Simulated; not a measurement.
```sh
dft run in.yaml --threads 2 --pin off --events-out ev --progress --plain --max-ram 4352MiB
```

```yaml
crystal:
  periodic: [false, false, false]
  atoms:
    - {symbol: O, position_ang: [0.224869, -0.727691, -1.453203]}
    - {symbol: C, position_ang: [-0.335564, 0.074704, -0.694354]}
    - {symbol: Si, position_ang: [-0.448207, -0.236826, 1.194212]}
    - {symbol: Na, position_ang: [0.015561, -2.570311, -0.174657]}
    - {symbol: H, position_ang: [-1.175095, 0.963336, 1.722617]}
    - {symbol: H, position_ang: [-0.847140, 0.933258, -1.187071]}
    - {symbol: H, position_ang: [0.997838, 0.084087, 1.490740]}
basis:
  gaussian: {orbitals: def2-TZVPP}
hamiltonian: {xc: r2scan, dispersion: d4}
```

Describe the molecule in this file.

Formula CH3NaOSi. This geometry has C1 symmetry.

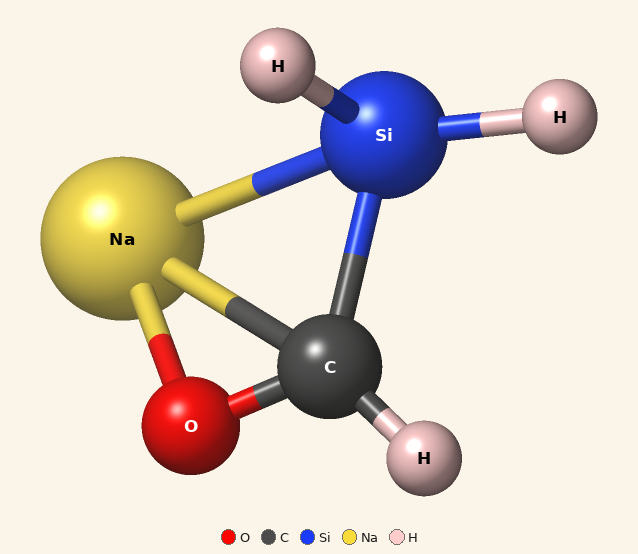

Timing: the r2SCAN-D4/def2-TZVPP run behind this (7 atoms in its input) took 4 s on 2 threads of Arm Neoverse V2. The host was shared with other jobs. The program was a development build.
